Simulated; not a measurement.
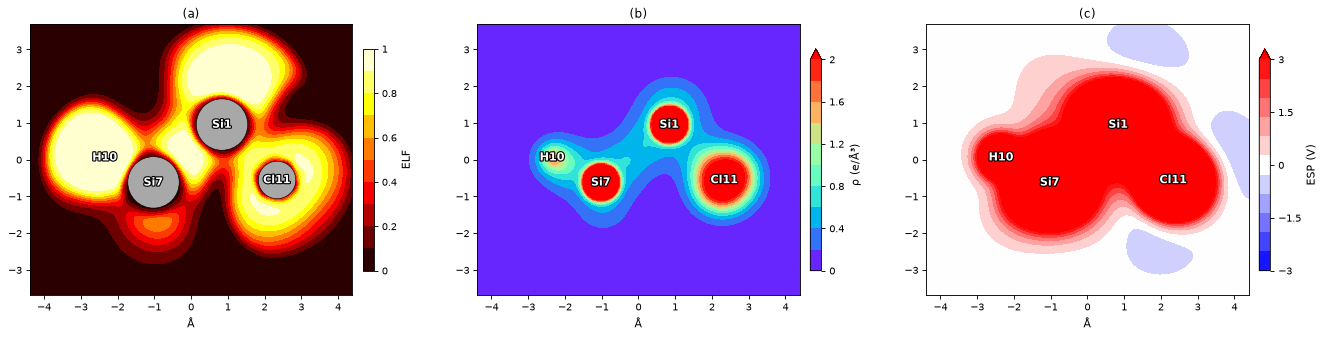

Figure. ClH3Si2···CH4. (a) ELF; (b) total electron density; (c) electrostatic potential on the plane of atoms Si7, Si1 and Cl11. Grey discs cover the atomic cores in the ELF map.

The calculation used an electronic-structure code, RKS B3LYP/def2-SVP.

Input

```
crystal:
  periodic: [false, false, false]
  atoms:
    - { symbol: Si, position_ang: [0.099245, -0.418117, -1.051398] }
    - { symbol: C, position_ang: [1.360339, 0.082468, 1.712903] }
    - { symbol: H, position_ang: [0.30976, -0.210518, 1.544475] }
    - { symbol: H, position_ang: [1.802758, -0.633959, 2.423925] }
    - { symbol: H, position_ang: [1.382951, 1.102003, 2.130583] }
    - { symbol: H, position_ang: [1.961468, 0.059476, 0.785362] }
    - { symbol: Si, position_ang: [-1.076878, 1.726781, -0.838841] }
    - { symbol: H, position_ang: [-2.54262, 1.589281, -1.094058] }
    - { symbol: H, position_ang: [-0.887046, 2.290544, 0.537091] }
    - { symbol: H, position_ang: [-0.527222, 2.730625, -1.80464] }
    - { symbol: Cl, position_ang: [-1.479555, -1.616684, -0.264502] }
basis:
  gaussian: { orbitals: def2-SVP }
hamiltonian:
  xc: b3lyp
relax:
  f_tol: 0.03
  max_steps: 50
output:
  orbitals: {}
```

Launched as:

```sh
dft run input.yaml --threads 2 --pin off --max-ram 3072MiB --backend cpu --events-out ev --progress --plain --runs-dir out
```

The fields are those of the relaxed geometry.

What does the map show?

Answer.
- Atoms in the plane: Si, H and Cl.
- Si–Cl (2.13 Å): ρ is about 0.74 e/Å³ halfway, with its minimum of 0.55 e/Å³ about 0.8 Å from Si; the ELF peaks at about 0.85 between the atoms, as expected for a shared but strongly polarised pair.
- Si–Si (2.44 Å): the density is about 0.58 e/Å³ at the midpoint; the ELF peaks at about 1 between the atoms (localised, covalent bonding).
- Si–H (1.50 Å): ρ at the midpoint is about 0.74 e/Å³; the ELF climbs to about 1 towards the hydrogen, as it does in any bond to H.
- The ELF also peaks beside Cl11 and Si1, away from the bonds: lone-pair regions.
- Outside the dense part of the complex the potential is most negative (−0.5 V) near Cl11.

Time and hardware: the B3LYP/def2-SVP relaxation behind this (11 atoms in its input) took 76 s (wall time) on 2 threads of Arm Neoverse N1, with a peak memory of 0.22 GiB. The host was shared with other jobs. The program was a development build.
